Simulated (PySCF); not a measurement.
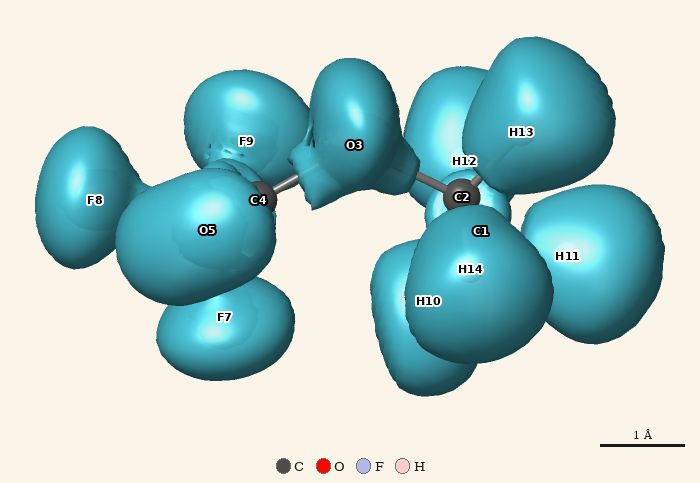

*C4H5F3O2. Isosurface of the ELF at 0.75 (cyan), seen from one side. Core shells and regions of very low density are left out.*

Geometry: GFN2-xTB.

Theory: revPBE/pcSseg-1, SCF density, in a tetrahydrofuran solvent model, non-relativistic (PySCF 2.14.0).

```xyz
14

C    -1.3183   -0.5545   -0.8418
C    -1.2318   -0.4621    0.6714
O     0.1126   -0.4745    1.1949
C     0.9632    0.5355    1.0565
O     1.2335    1.3295    1.9001
C     1.7488    0.5564   -0.3089
F     1.2071    1.4445   -1.1609
F     3.0187    0.9105   -0.1220
F     1.7433   -0.6308   -0.9222
H    -0.9712    0.3561   -1.3233
H    -2.3583   -0.7090   -1.1171
H    -0.7339   -1.3954   -1.2065
H    -1.6782   -1.3430    1.1360
H    -1.7355    0.4368    1.0438
```

Question: Describe the localisation domains.

Answer: At this value the surface marks out two regions between bonded C–C atoms (shared pairs), five regions around hydrogen nuclei, three regions on F in which the atom's valence shell and bonds are merged and two regions on O in which the atom's valence shell and bonds are merged.

Values along some short contacts:
C–O (1.19 Å): the ELF peaks at about 0.85 between the atoms (a multiple bond). C–F (1.33 Å): the ELF peaks at about 0.85 between the atoms: a polar covalent bond.

Cost: the revPBE/pcSseg-1 NMR shielding run behind this (14 atoms in its input) took 24 s of wall time on one thread of Intel Xeon Platinum 8488C, with a peak memory of 0.72 GiB. The host was shared with other jobs, which can slow a run.
